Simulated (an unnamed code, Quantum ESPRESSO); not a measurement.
# ZnO (001), wurtzite: biaxial strain and the free axis

A thin film takes the in-plane lattice of its substrate and is free along the normal. How do the free axis and the stress follow the misfit? The strained cell has c along the film normal; unstrained it is a = 3.2308 Å, b = 3.2308 Å, c = 5.2153 Å, α = 90.00°, β = 90.00°, γ = 120.00°, with 4 atoms.

Calculated with the unnamed code, PBEsol, PAW files of the set soft_1, cutoff 600 eV, Fermi–Dirac smearing 0.02 eV, k-mesh 10×10×5, no spin polarisation, no spin-orbit coupling.

Relaxed positions at 0 %:

```
atom       x       y       z
  Zn  0.3333  0.6667  0.9995
  Zn  0.6667  0.3333  0.4995
   O  0.6667  0.3333  0.1206
   O  0.3333  0.6667  0.6206
```

```csv
ε∥ (%),a (Å),c (Å),ε⊥ (%),"σ (GPa, tension positive)"
−3,3.1339,5.3690,2.946,−6.68
−1,3.1985,5.2676,1.002,−2.18
0,3.2308,5.2153,0.000,0.00
1,3.2631,5.1623,−1.017,2.13
2,3.2954,5.1047,−2.122,4.09
3,3.3277,5.0473,−3.221,6.01
```

**Question.** A film of this kind shows the reflection with d = c/2 at 2θ = 33.675° (Cu Kα1, λ = 1.5406 Å). What are its in-plane strain and stress?

Least squares with y = y0 + y1 ε + y2 ε² (ε in %) gives ε⊥ = 0.004 + (−1.0269) ε + (−0.0158) ε² and σ = 0.01 + (2.119) ε + (−0.038) ε² GPa. The linear terms put the ratio of free to applied strain at −1.027 and the biaxial modulus at 212 GPa.

Bragg's law gives c = 2λ/(2 sin θ) = 5.3187 Å, so ε⊥ = 1.982 %. Solving the quadratic for the root near zero gives ε∥ = −1.99 % and σ = −4.35 GPa. The run was made at −2 % and its stress is −4.42 GPa.

With c as the unique axis, zero normal stress gives ε⊥/ε∥ = −2C13/C33 for relaxed atoms, so 2C13/C33 is about 1.03.

The negative ε² term means that the crystal stiffens in compression and softens in tension.

The same fit over all rows at other levels or in other programs gives the strain ratio = −1.066 with LDA (Quantum ESPRESSO, GBRV) and −1.037 with PBEsol (Quantum ESPRESSO, GBRV).

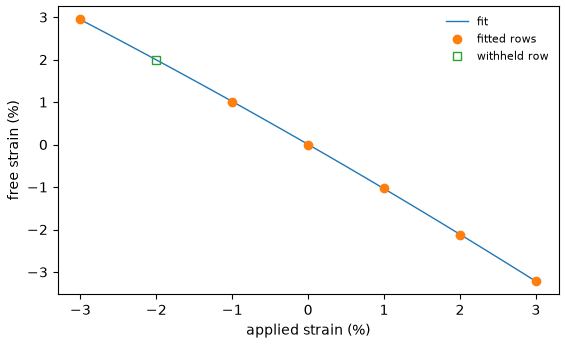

The fitted law, the rows behind it and the withheld row.

Wall times in the study that this comes from, which may hold more runs than are used here (ZnO, 4 atoms), on shared hosts:

| program | run | level | k-mesh | cutoff | hardware | runs | wall time |
| --- | --- | --- | --- | --- | --- | --- | --- |
| unnamed code | cell relaxation | PBEsol | 10×10×6 | 600 eV | 8 threads of Arm Neoverse V1 | 1 | 6.8 s |
| unnamed code | cell relaxation and bands | PBEsol | 10×10×5 | 600 eV | 8 threads of Arm Neoverse V1 | 7 | 5.5 to 11 s each |

[Logs are printed without paths, hosts, clocks, repeated set-up lines and the standing remarks that a program may print on its own settings, such as how far it seeks lower states.]

[This study's Quantum ESPRESSO runs used version 7.5.]
